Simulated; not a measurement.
# Al(110) / 1 layer Rh(110) / Al(110): resistance against film thickness, part 2 of 3

Wanted: interface resistance and thickness dependence for Al(110) / 1 layer Rh(110) / Al(110).

unnamed code; plane-wave DFT, PBE, PAW files; ballistic transport by layer matching (Landauer), zero bias; PAW set soft_1 (the session's first sound run).

So far. Step 2 (With 1 layer): The lead's potential steps by 7.5 meV from period to period, small in itself. The program estimates the junction's conductance to 6.1 % from the k-mesh, 0.1 % from the leads' distance from neutral and 1.4 % from their steps. Step 3 (With 3 layers, film layers 3): The conductance of the junction is 4.7e14 S/m², 37 % under the 7.4e14 S/m² of the last finished run.

**4. With 5 layers, k-mesh 13×9×1, film layers 5**

The stack now holds 5 film layers; the k-mesh follows the cell, and the energies span -0.27 to 0.27 eV.

System of this step: Al(110) / 5 layers Rh(110) / Al(110). The cell holds 18 atoms: 13 Al and 5 Rh. Cell: a = 2.862 Å, b = 4.048 Å, c = 24.539 Å, α = 90.0°, β = 90.0°, γ = 90.0°. It derives from Al and Rh. Regions: lead, 13 atoms (13 Al); films, 5 atoms (5 Rh). The structure is stacked along c, and the current runs across the ab planes.

input.yaml reads:

```yaml
crystal:
  lattice:
    - [2.862347037, 0.0, 0.0]
    - [0.0, 4.04797, 0.0]
    - [0.0, 0.0, 24.539476186]
  atoms:
    - { symbol: Al, position: [0.0, 0.0, 0.0291606371] }
    - { symbol: Al, position: [0.5, 0.5, 0.0874819112] }
    - { symbol: Al, position: [0.0, 0.0, 0.1458031854] }
    - { symbol: Al, position: [0.5, 0.5, 0.2041244596] }
    - { symbol: Al, position: [0.0, 0.0, 0.2624457337] }
    - { symbol: Al, position: [0.5, 0.5, 0.3207670079] }
    - { symbol: Rh, position: [0.0, 0.0, 0.3741099886] }
    - { symbol: Rh, position: [0.5, 0.5, 0.4224746757] }
    - { symbol: Rh, position: [0.0, 0.0, 0.4708393629] }
    - { symbol: Rh, position: [0.5, 0.5, 0.5192040501] }
    - { symbol: Rh, position: [0.0, 0.0, 0.5675687373] }
    - { symbol: Al, position: [0.5, 0.5, 0.6209117179] }
    - { symbol: Al, position: [0.0, 0.0, 0.6792329921] }
    - { symbol: Al, position: [0.5, 0.5, 0.7375542663] }
    - { symbol: Al, position: [0.0, 0.0, 0.7958755404] }
    - { symbol: Al, position: [0.5, 0.5, 0.8541968146] }
    - { symbol: Al, position: [0.0, 0.0, 0.9125180888] }
    - { symbol: Al, position: [0.5, 0.5, 0.9708393629] }
kpoints:
  mp_grid: { grid: [13, 9, 1] }
hamiltonian:
  xc: pbe
  pseudopotentials: { kind: paw, paw: { folder: soft_1 } }
scf:
  occupations: { method: fermi_dirac, width: 0.1 }
output:
  transmission:
    leads: [[0, 1]]
    kmesh: [26, 18]
    e_range: [-0.27, 0.27]
    de: 0.036
  write_potential: true
  write_density: true
  volumetric_format: npy
```

Command:

```
$ dft run input.yaml --threads 4 --pin off --max-ram 8192MiB --backend cpu --events-out ev --progress --plain --runs-dir out
```

Numbers of over 12 decimals in the logs are rounded to 6 here.

The log of the run:

```text
[...]
Crystal: 18 atoms, lattice volume = 284.331 Å³
Basis set: ecut = 420 eV, 5579 PW (Γ)
Bands: 80, of which v1, the nominal top of the filled ones, is band 62 counted from 1 (61 counted from 0)
Symmetry: 8 space group operations
[...]
k-points: 35 of 117
[...]
--- Transmission ---
  basis      : 101 plane waves across, 36 finite elements along
  points     : 140, standing for a mesh of 26 x 18
[...]
filled         : 19.9 meV over the level at which it is neutral
    channels       : 2.164530e0 a spin
[...]
slowest decay  : 0.0193 /Å at (0.5000, 0.3333)
  junction   : crystal 0 to crystal 0, -0.00 to 21.68 Å
    transmission   : 7.829157e-1 a spin
[...]
resistance     : 1.2472e-3 Ω µm² beyond half of each lead's own
[key lines of the parts left out:]
SCF converged after 10 iterations
Free energy (F): -39003.069618 eV
Fermi energy:    11.345999 eV
```

Wall time 2.5 min (4 threads of Intel Xeon Platinum 8488C (Sapphire Rapids), shared host); peak memory 1.2 GiB; 9.2 min of CPU time.

This step gave:

- free energy: -39003.0696 eV
- energy at zero smearing: -39002.8616 eV
- Fermi energy: 11.35 eV
- step of the lead's potential: 10.1 meV
- ballistic conductance of the lead: 1.46e15 S/m²
- estimated errors of the lead's conductance: 0, 7.1, 0.1 % (band edges, k-mesh, distance from neutral)
- lead conductance per cell: 2.177 G₀
- conductance of the junction: 5.17e14 S/m²
- junction conductance per cell: 0.7732 G₀
- estimated errors of the junction's conductance: 0.2, 0.1, 8.6, 8.8, 0.4 % (energy step, band edges, k-mesh, leads' steps, distance from neutral)
- area resistance that the stack adds (contact term taken off, spin by spin): 1.247 fΩ m²

Per spin. Table of transmission, zone mean by energy, zero at the Fermi level:

| energy (eV) | transmission, zone mean |
| --- | --- |
| -0.270 | 0.726 |
| -0.234 | 0.750 |
| -0.198 | 0.750 |
| -0.162 | 0.740 |
| -0.126 | 0.738 |
| -0.090 | 0.747 |
| -0.054 | 0.769 |
| -0.018 | 0.773 |
| 0.018 | 0.783 |
| 0.054 | 0.771 |
| 0.090 | 0.765 |
| 0.126 | 0.754 |
| 0.162 | 0.775 |
| 0.198 | 0.776 |
| 0.234 | 0.790 |
| 0.270 | 0.805 |

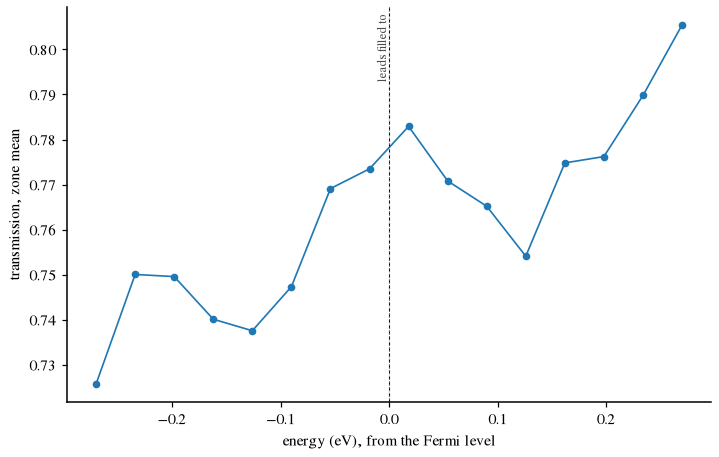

Transmission, zone mean, plotted against energy.

The conductance of the junction is 5.2e14 S/m², 9.9 % over the 4.7e14 S/m² of the last finished run, no more than the error estimates, leads' steps apart, of 7.5 and 8.6 % together.

**5. With 7 layers, k-mesh 13×9×1, film layers 7**

The stack now holds 7 film layers; the k-mesh follows the cell, and the energies span -0.27 to 0.27 eV.

System of this step: Al(110) / 7 layers Rh(110) / Al(110). The cell holds 20 atoms: 13 Al and 7 Rh. Cell: a = 2.862 Å, b = 4.048 Å, c = 26.913 Å, α = 90.0°, β = 90.0°, γ = 90.0°. It derives from Al and Rh. Regions: lead, 13 atoms (13 Al); films, 7 atoms (7 Rh). The structure is stacked along c, and the current runs across the ab planes.

input.yaml, the sections that differ from step 4:

```yaml
crystal:
  lattice:
    - [2.862347037, 0.0, 0.0]
    - [0.0, 4.04797, 0.0]
    - [0.0, 0.0, 26.9131643642]
  atoms:
    - { symbol: Al, position: [0.0, 0.0, 0.0265887262] }
    - { symbol: Al, position: [0.5, 0.5, 0.0797661787] }
    - { symbol: Al, position: [0.0, 0.0, 0.1329436311] }
    - { symbol: Al, position: [0.5, 0.5, 0.1861210836] }
    - { symbol: Al, position: [0.0, 0.0, 0.2392985361] }
    - { symbol: Al, position: [0.5, 0.5, 0.2924759885] }
    - { symbol: Rh, position: [0.0, 0.0, 0.3411142232] }
    - { symbol: Rh, position: [0.5, 0.5, 0.38521324] }
    - { symbol: Rh, position: [0.0, 0.0, 0.4293122569] }
    - { symbol: Rh, position: [0.5, 0.5, 0.4734112738] }
    - { symbol: Rh, position: [0.0, 0.0, 0.5175102906] }
    - { symbol: Rh, position: [0.5, 0.5, 0.5616093075] }
    - { symbol: Rh, position: [0.0, 0.0, 0.6057083244] }
    - { symbol: Al, position: [0.5, 0.5, 0.654346559] }
    - { symbol: Al, position: [0.0, 0.0, 0.7075240115] }
    - { symbol: Al, position: [0.5, 0.5, 0.7607014639] }
    - { symbol: Al, position: [0.0, 0.0, 0.8138789164] }
    - { symbol: Al, position: [0.5, 0.5, 0.8670563689] }
    - { symbol: Al, position: [0.0, 0.0, 0.9202338213] }
    - { symbol: Al, position: [0.5, 0.5, 0.9734112738] }
# kpoints, hamiltonian, scf, output: as in step 4
```

The log of the run:

```text
[...]
Crystal: 20 atoms, lattice volume = 311.835 Å³
Basis set: ecut = 420 eV, 6109 PW (Γ)
Bands: 99, of which v1, the nominal top of the filled ones, is band 79 counted from 1 (78 counted from 0)
Symmetry: 8 space group operations
[...]
k-points: 35 of 117
[...]
--- Transmission ---
  basis      : 101 plane waves across, 42 finite elements along
  points     : 140, standing for a mesh of 26 x 18
[...]
filled         : 29.6 meV under the level at which it is neutral
    channels       : 2.194444e0 a spin
[...]
slowest decay  : 0.0220 /Å at (0.3462, 0.5000)
  junction   : crystal 0 to crystal 0, -0.00 to 24.05 Å
    transmission   : 7.195462e-1 a spin
[...]
resistance     : 1.4578e-3 Ω µm² beyond half of each lead's own
[key lines of the parts left out:]
SCF converged after 10 iterations
Free energy (F): -51808.109343 eV
Fermi energy:    12.288625 eV
```

It took 4 min on 4 threads; peak memory 1.4 GiB; 14 min of CPU time.

Numbers from this step:

```yaml
free_energy: -51808.1093 eV
energy_at_zero_smearing: -51807.8438 eV
fermi_energy: 12.29 eV
step_of_the_lead_s_potential: 8.5 meV
ballistic_conductance_of_the_lead: 1.45e15 S/m²
estimated_errors_of_the_lead_s_conductance: 0, 7, 0.3 % (band edges, k-mesh, distance from neutral)
lead_conductance_per_cell: 2.169 G₀
conductance_of_the_junction: 4.66e14 S/m²
junction_conductance_per_cell: 0.6964 G₀
estimated_errors_of_the_junction_s_conductance: 0.2, 0, 8.1, 10.9, 5.4 % (energy step, band edges, k-mesh, leads' steps, distance from neutral)
area_resistance_that_the_stack_adds_contact_term_taken_off_spin_by_spin: 1.458 fΩ m²
```

Per spin. Transmission, zone mean against energy, zero at the Fermi level:

| energy (eV) | transmission, zone mean |
| --- | --- |
| -0.270 | 0.632 |
| -0.234 | 0.613 |
| -0.198 | 0.631 |
| -0.162 | 0.634 |
| -0.126 | 0.620 |
| -0.090 | 0.608 |
| -0.054 | 0.631 |
| -0.018 | 0.665 |
| 0.018 | 0.720 |
| 0.054 | 0.758 |
| 0.090 | 0.832 |
| 0.126 | 0.847 |
| 0.162 | 0.841 |
| 0.198 | 0.814 |
| 0.234 | 0.782 |
| 0.270 | 0.815 |

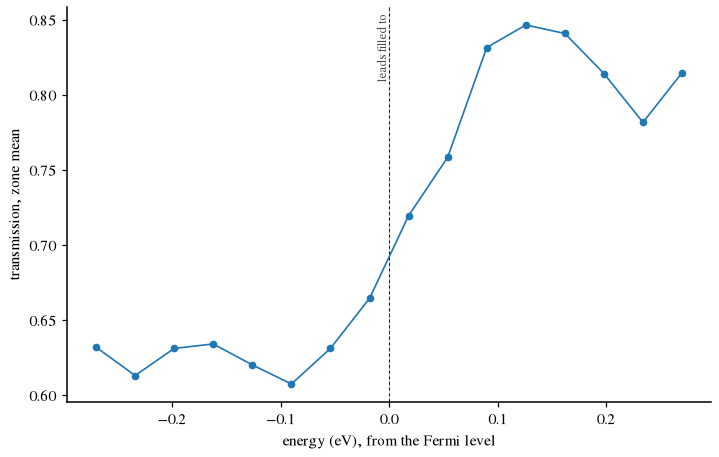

Transmission, zone mean, plotted against energy.

The conductance of the junction is 4.7e14 S/m², 9.9 % under the 5.2e14 S/m² of the last finished run, no more than the error estimates, leads' steps apart, of 8.6 and 8.1 % together. The estimate from the leads' steps, 11 %, is larger still.

**6. With 9 layers, k-mesh 13×9×1, film layers 9**

The stack now holds 9 film layers; the k-mesh follows the cell, and the energies span -0.27 to 0.27 eV.

System of this step: Al(110) / 9 layers Rh(110) / Al(110). The cell holds 22 atoms: 13 Al and 9 Rh. Cell: a = 2.862 Å, b = 4.048 Å, c = 29.287 Å, α = 90.0°, β = 90.0°, γ = 90.0°. It derives from Al and Rh. Regions: lead, 13 atoms (13 Al); films, 9 atoms (9 Rh). The structure is stacked along c, and the current runs across the ab planes.

input.yaml, the sections that differ from step 5:

```yaml
crystal:
  lattice:
    - [2.862347037, 0.0, 0.0]
    - [0.0, 4.04797, 0.0]
    - [0.0, 0.0, 29.2868525423]
  atoms:
    - { symbol: Al, position: [0.0, 0.0, 0.0244337202] }
    - { symbol: Al, position: [0.5, 0.5, 0.0733011605] }
    - { symbol: Al, position: [0.0, 0.0, 0.1221686008] }
    - { symbol: Al, position: [0.5, 0.5, 0.1710360411] }
    - { symbol: Al, position: [0.0, 0.0, 0.2199034814] }
    - { symbol: Al, position: [0.5, 0.5, 0.2687709217] }
    - { symbol: Rh, position: [0.0, 0.0, 0.3134670461] }
    - { symbol: Rh, position: [0.5, 0.5, 0.3539918545] }
    - { symbol: Rh, position: [0.0, 0.0, 0.394516663] }
    - { symbol: Rh, position: [0.5, 0.5, 0.4350414714] }
    - { symbol: Rh, position: [0.0, 0.0, 0.4755662798] }
    - { symbol: Rh, position: [0.5, 0.5, 0.5160910883] }
    - { symbol: Rh, position: [0.0, 0.0, 0.5566158967] }
    - { symbol: Rh, position: [0.5, 0.5, 0.5971407052] }
    - { symbol: Rh, position: [0.0, 0.0, 0.6376655136] }
    - { symbol: Al, position: [0.5, 0.5, 0.682361638] }
    - { symbol: Al, position: [0.0, 0.0, 0.7312290783] }
    - { symbol: Al, position: [0.5, 0.5, 0.7800965186] }
    - { symbol: Al, position: [0.0, 0.0, 0.8289639589] }
    - { symbol: Al, position: [0.5, 0.5, 0.8778313992] }
    - { symbol: Al, position: [0.0, 0.0, 0.9266988395] }
    - { symbol: Al, position: [0.5, 0.5, 0.9755662798] }
# kpoints, hamiltonian, scf, output: as in step 5
```

The log of the run:

```text
[...]
Crystal: 22 atoms, lattice volume = 339.338 Å³
Basis set: ecut = 420 eV, 6649 PW (Γ)
Bands: 118, of which v1, the nominal top of the filled ones, is band 96 counted from 1 (95 counted from 0)
Symmetry: 8 space group operations
[...]
k-points: 35 of 117
[...]
--- Transmission ---
  basis      : 101 plane waves across, 47 finite elements along
  points     : 140, standing for a mesh of 26 x 18
[...]
filled         : 7.6 meV under the level at which it is neutral
    channels       : 2.168803e0 a spin
[...]
slowest decay  : 0.0136 /Å at (0.5000, 0.3333)
  junction   : crystal 0 to crystal 0, 0.00 to 26.42 Å
    transmission   : 6.818742e-1 a spin
[...]
resistance     : 1.5304e-3 Ω µm² beyond half of each lead's own
[key lines of the parts left out:]
SCF converged after 10 iterations
Free energy (F): -64613.304649 eV
Fermi energy:    13.120513 eV
```

Elapsed: 5.4 min, on 4 threads; peak memory 1.7 GiB; 19 min of CPU time.

Numbers from this step:

- free energy: -64613.3046 eV
- energy at zero smearing: -64613.0122 eV
- Fermi energy: 13.12 eV
- step of the lead's potential: 8.9 meV
- estimated errors of the lead's conductance: 0, 7, 0 % (band edges, k-mesh, distance from neutral)
- lead conductance per cell: 2.174 G₀
- conductance of the junction: 4.51e14 S/m²
- junction conductance per cell: 0.6742 G₀
- estimated errors of the junction's conductance: 0.1, 0.1, 9.7, 12.5, 0.4 % (energy step, band edges, k-mesh, leads' steps, distance from neutral)
- area resistance that the stack adds (contact term taken off, spin by spin): 1.530 fΩ m²

Per spin. The transmission, zone mean by energy, zero at the Fermi level:

| energy (eV) | transmission, zone mean |
| --- | --- |
| -0.270 | 0.688 |
| -0.234 | 0.657 |
| -0.198 | 0.646 |
| -0.162 | 0.644 |
| -0.126 | 0.635 |
| -0.090 | 0.673 |
| -0.054 | 0.678 |
| -0.018 | 0.644 |
| 0.018 | 0.682 |
| 0.054 | 0.701 |
| 0.090 | 0.697 |
| 0.126 | 0.742 |
| 0.162 | 0.713 |
| 0.198 | 0.721 |
| 0.234 | 0.780 |
| 0.270 | 0.778 |

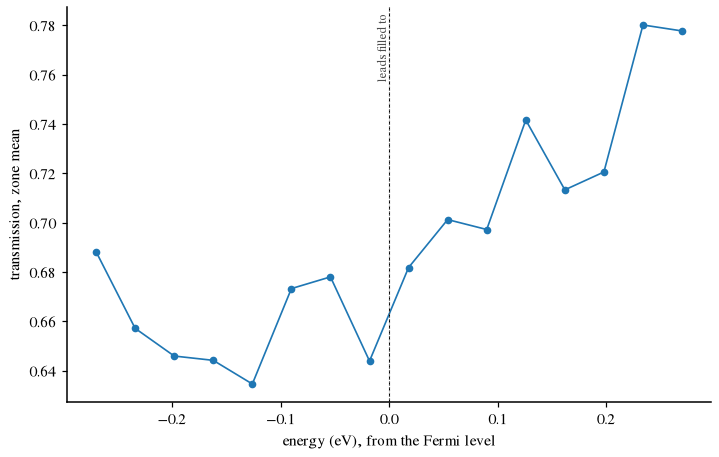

Transmission, zone mean, plotted against energy.

The conductance of the junction is 4.5e14 S/m², 3.2 % under the 4.7e14 S/m² of the last finished run, within the error estimates, leads' steps apart, of 8.1 and 9.7 %. The estimate from the leads' steps, 12 %, is larger still.

**7. The ladder**

Times are for 4 threads of Intel Xeon Platinum 8488C (Sapphire Rapids), shared host. The runs compared:

| no. | film layers | area resistance that the stack adds (contact term taken off, spin by spin) (fΩ m²) | conductance of the junction (S/m²) | time | memory (GiB) |
| --- | --- | --- | --- | --- | --- |
| 1 | 1 | 0.6590 | 7.43e14 | 3.4 min | 0.93 |
| 2 | 3 | 1.437 | 4.71e14 | 2 min | 1.2 |
| 3 | 5 | 1.247 | 5.17e14 | 2.5 min | 1.2 |
| 4 | 7 | 1.458 | 4.66e14 | 4 min | 1.4 |
| 5 | 9 | 1.530 | 4.51e14 | 5.4 min | 1.7 |

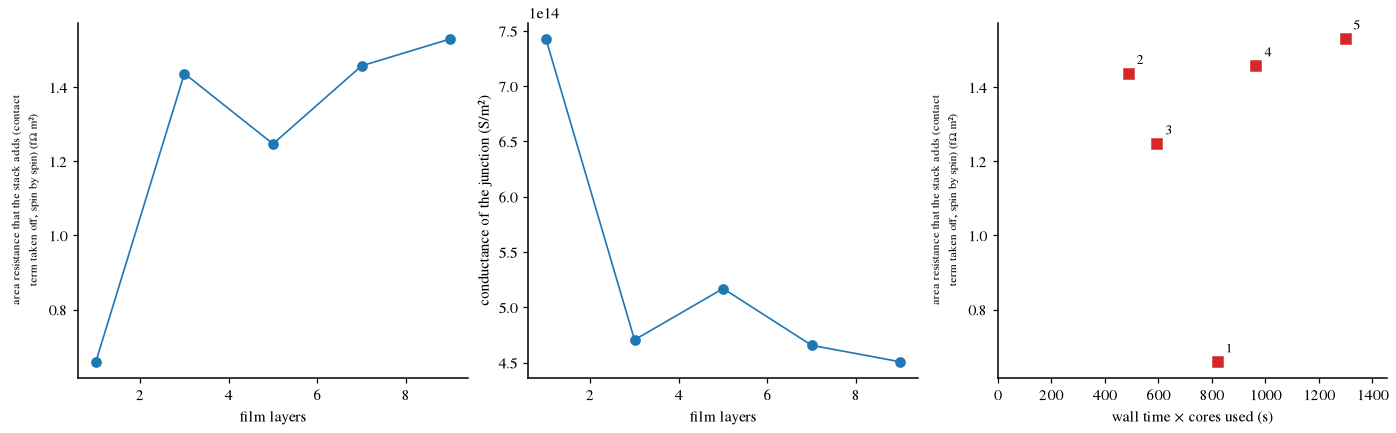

The series as plots; the last panel sets the first result against cost, with the runs numbered as in the table.

(Continued in part 3 of 3.)

[Logs are printed without paths, hosts, clocks, repeated set-up lines and the standing remarks that a program may print on its own settings, such as how far it seeks lower states.]

[Hosts, paths, dates, database ids (printed as entryN), source tags and the programs' standing remarks are cut or masked in the printed files.]
